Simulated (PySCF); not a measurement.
Frequency calculation of CuF3

System: CuF3.
Method: RKS-based PBE0, Cu def2-SVP, F def2-SVP; non-relativistic Hamiltonian; density fitting (PySCF 2.14.0).

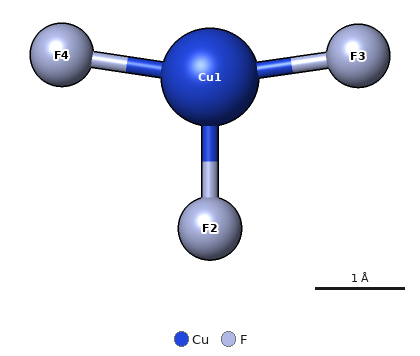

**Figure 1.** The structure as given in the input (ball-and-stick view, seen on its broad side; atoms are numbered from 1 in the order of the input). Sticks mark near contacts.

Input:
```python
from pyscf import gto, scf, dft
mol = gto.M(atom='''
Cu    -0.194097    -0.005757    -0.001066
F      1.523595     0.045191     0.008370
F     -0.491160     1.675159     0.000420
F     -0.390980    -1.701324    -0.005266''',
    basis={'Cu': 'def2-SVP', 'F': 'def2-SVP'},
    charge=0, spin=0)
mf = dft.RKS(mol, xc='PBE0')
mf.grids.atom_grid = (75, 302)
aux = {'Cu': 'def2-universal-JKFIT', 'F': 'def2-universal-JKFIT'}
mf = mf.density_fit(auxbasis=aux)
mf.conv_tol = 1e-09
mf.diis_space = 10
mf.max_cycle = 60
mf.verbose = 4
mf.kernel()
```

The script is an equivalent of the set-up of the self-consistent field. The run itself was carried out by a driver, which started from the orbitals of the step before it where there was one and computed the further properties.

Launched with:
```bash
OMP_NUM_THREADS=2 python axn.py task.json out
```

Output:
```
init E= -1938.9526351109
  HOMO = -0.402572055624745  LUMO = -0.266093488246199  gap/eV = 3.71377
cycle= 1 E= -1938.95263511088  delta_E= 1.91e-11  |g|= 9.27e-06  |ddm|= 9.28e-06
  HOMO = -0.4025722033281  LUMO = -0.266094139465337  gap/eV = 3.71376
Extra cycle  E= -1938.95263511074  delta_E= 1.38e-10  |g|= 2.75e-05  |ddm|= 2.72e-05
converged SCF energy = -1938.95263511074
```

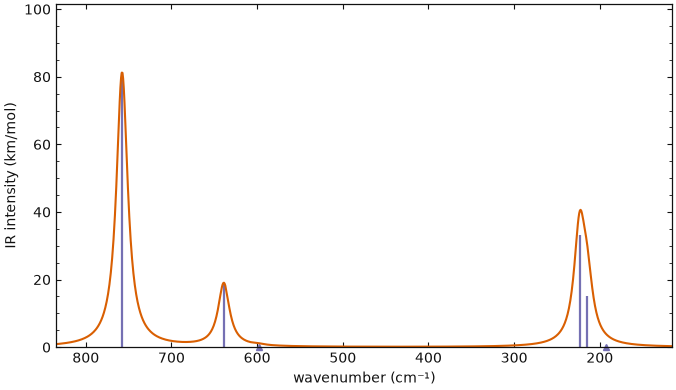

**Figure 2.** Harmonic infrared spectrum, unscaled: sticks (degenerate modes added up, dark ones marked on the axis) with a Lorentzian envelope of 16 cm⁻¹ full width, scaled to the tallest stick. 6 modes from 192 to 758 cm⁻¹, none imaginary. The strongest line is at 758 cm⁻¹ (81 km/mol). All modes, in cm⁻¹ (km/mol): 192 (0.0), 215 (15.2), 223 (33), 598 (0.3), 639 (18.7), 758 (81).

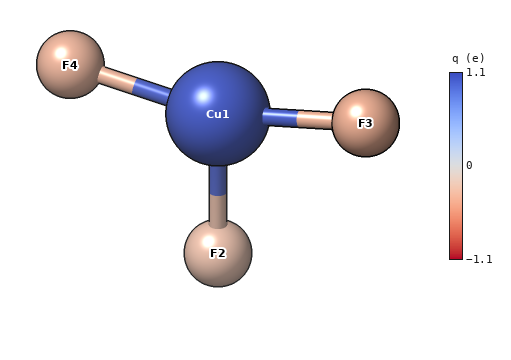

**Figure 3.** Mulliken charges, as the colour of each atom (ball-and-stick view, seen at a tilt; atoms are numbered from 1 in the order of the input). By element: Cu +1.02 and F −0.37 to −0.28 e.

Key numbers:

```tsv
quantity	value
outcome	converged
total energy	−1938.952635 hartree
HOMO	−10.95 eV
LUMO	−7.24 eV
zero-point energy	0.005980 hartree
dipole moment	1.86 D
wavenumbers, lowest and highest	192 and 758 cm⁻¹
hardware	2 threads of Arm Neoverse N1, 98 GiB of memory available, shared host
wall time	40 s (CPU time 69 s)
peak memory	0.88 GiB
```
